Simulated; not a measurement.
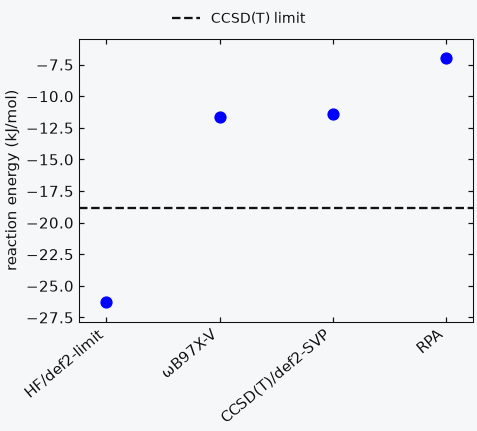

Electronic reaction energy of GeH₂Se₂F₂ ([F][Ge]([F])([SeH])[SeH]) + SnH₄ ([SnH4]) → SnH₄Se ([SeH][SnH3]) + GeH₂SeF₂ ([F][GeH]([F])[SeH]) (SMILES in brackets) at several levels (functionals in def2-TZVPP unless a basis is named), isolated molecules at PBE0-D4 triple-zeta geometries, minima by their frequencies, no zero-point or thermal terms. The line is frozen-core CCSD(T) at the basis limit (MP2 extrapolated from triple and quadruple zeta, plus CCSD(T) less MP2 in a smaller set). RPA holds a correlation term that converges slowly with the basis, so part of the distance to the limit is basis error. The distance of CCSD(T)/def2-SVP to the limit includes basis error. Core potentials past Kr. The limit lies 10.7 kJ/mol from CCSD(T)/def2-TZVPP, so the line itself is uncertain by a part of that.

**What do zero-point energy and temperature add?**

Zero-point change 4.0 kJ/mol; at 298.15 K and 1 bar the CCSD(T) limit plus thermal terms gives an enthalpy of reaction of −16.5 and a free energy of −25.6 kJ/mol (harmonic PBE0-D4 modes, ideal gas).

**Give the values.**

| level | kJ/mol | less CCSD(T) limit |
| --- | --- | --- |
| HF/def2-limit | −26.3 | −7.4 |
| ωB97X-V | −11.6 | 7.2 |
| CCSD(T)/def2-SVP | −11.4 | 7.5 |
| RPA | −7.0 | 11.9 |
| CCSD(T) limit | −18.9 | 0.0 |

Caveats: no scalar relativity up to krypton; outer-core shells are correlated without core-valence functions, which makes the correlated values less sure; spin-orbit coupling is left out, and with Sn it can shift these values.
